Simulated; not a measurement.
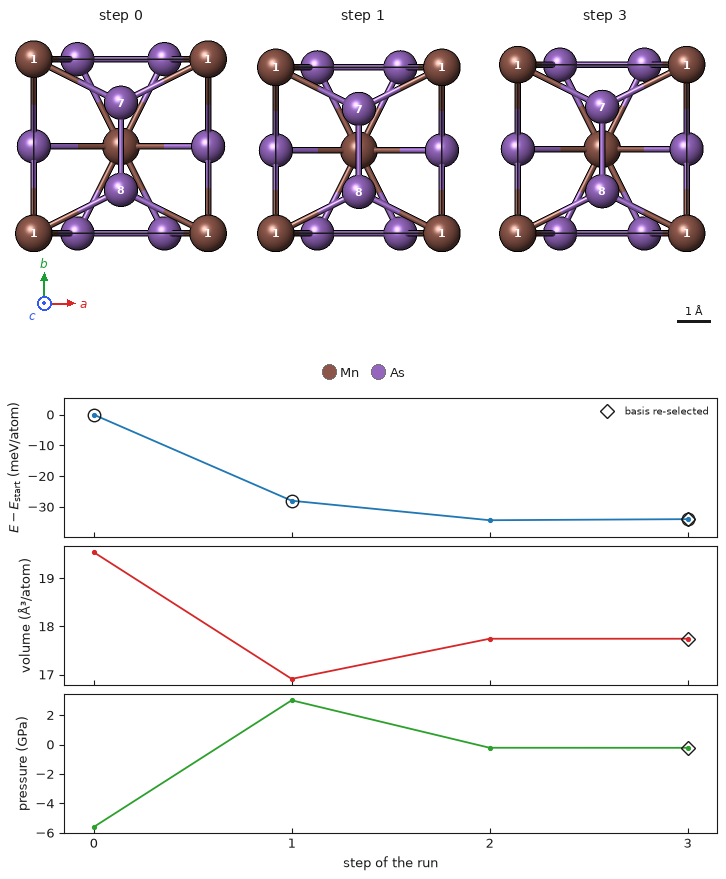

Frames of a relaxation of a crystal of MnAs3 (built on the A15_223 type) (coarse preliminary run), marked on the history of the run. A ball-and-stick model of the cell of the calculation, seen along the c axis.

Case: A15 type (Pm-3n, No. 223).

These are results of DFT PBE, scalar-relativistic, plane waves, PAW, not measurements.

The input:
```yaml
crystal:
  lattice:
    - [5.3870686659, 0.0, 0.0]
    - [0.0, 5.3870686659, 0.0]
    - [0.0, 0.0, 5.3870686659]
  atoms:
    - { symbol: Mn, position: [0.0, 0.0, 0.0], spin: 4.11 }
    - { symbol: Mn, position: [0.5, 0.5, 0.5], spin: 4.11 }
    - { symbol: As, position: [0.0, 0.5, 0.25], spin: -0.17 }
    - { symbol: As, position: [0.0, 0.5, 0.75], spin: -0.17 }
    - { symbol: As, position: [0.25, 0.0, 0.5], spin: -0.17 }
    - { symbol: As, position: [0.75, 0.0, 0.5], spin: -0.17 }
    - { symbol: As, position: [0.5, 0.75, 0.0], spin: -0.17 }
    - { symbol: As, position: [0.5, 0.25, 0.0], spin: -0.17 }
basis:
  ecutwfc: 420
kpoints:
  mp_grid: { grid: [4, 4, 4] }
hamiltonian:
  xc: pbe
scf:
  occupations: { method: gaussian, width: 0.1 }
  lower_state_search: "off"
output:
  forces: true
  stress: true
  eigenvalues: true
  populations: true
magnetization:
  spin_polarized: true
relax:
  adjacent_minimum: "off"
  f_tol: 0.04
  max_steps: 70
  cell: { stress_tol: 0.4 }
```

Run as
```bash
dft run input.yaml --threads 1 --pin off --max-ram 2560MiB --backend cpu --events-out ev --progress --plain --runs-dir out
```

> Describe the path.

The atoms keep their places relative to the cell (all moves are under 0.005 Å). The drawn cell changes as follows: a = b = c 5.387 → 5.217 Å (−3.2 %); the volume changes by −9.2 %. Some distances before and after: Mn1–As3 3.011 → 2.916 Å, As3–As4 2.694 → 2.608 Å. The space group stays Pm-3n (No. 223). After 2 accepted moves (3 points after the start) the energy has fallen by 34.0 meV per atom. All forces vanish by symmetry, so only the cell relaxes. The pressure goes from −5.60 to −0.22 GPa. The SCF was repeated once at an unchanged geometry on a basis and grid sized afresh for the cell, which shifted the energy by 0.3 meV per atom at most. From step 0 to 1: volume −13.5 %, energy −28.0 meV per atom. From step 1 to 3: volume +4.9 %, energy −6.0 meV per atom.

```csv
step,"E − E(0), meV/atom","pressure, GPa","volume, Å³/atom",note
0,0.00,-5.60,19.542,
1,-27.99,3.00,16.910,
2,-34.33,-0.22,17.744,
3,-33.98,-0.22,17.744,"same geometry, new basis"
```

The PBE cell relaxation behind this (8 atoms in its input) took 2 min of wall time on one thread of Arm Neoverse V1, with a peak memory of 0.57 GiB. The host was shared, and the program was a development build.
